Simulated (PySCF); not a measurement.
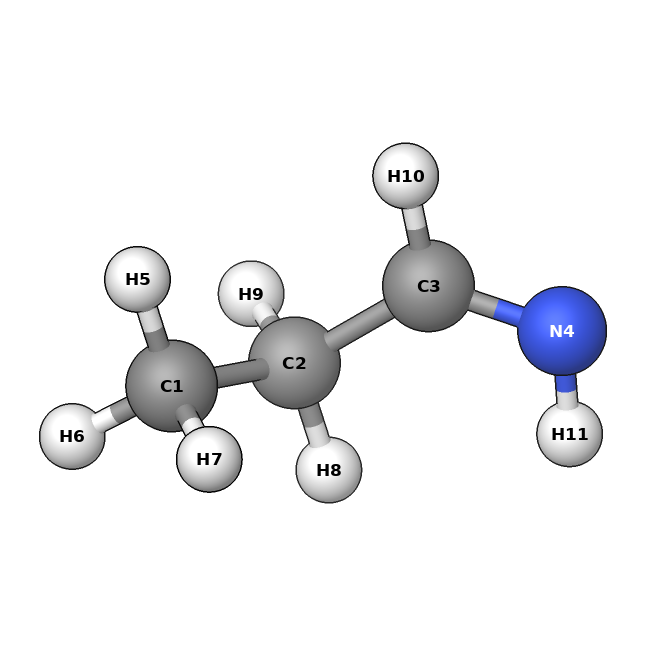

The geometry was computed by an optimisation with PBE0-D3(BJ)/def2-SVP. No frequency run is at hand to confirm it as a minimum. Properties computed with delta-SCF UKS SCAN, pcX-2 on the ionised atom, pcseg-1 elsewhere, spin-free X2C (PySCF 2.14.0).

Give the core-electron binding energies (to vacuum) of C1 1s, C2 1s, C3 1s, N4 1s.

```
atom  level  binding energy (eV)
  C1     1s                291.0
  C2     1s                291.2
  C3     1s                292.0
  N4     1s                404.6
```

The PySCF run behind this (11 atoms in its input) took 19 s of wall time on one thread of Intel Xeon Platinum 8488C, with a peak memory of 0.4 GiB. The host was shared with other jobs.
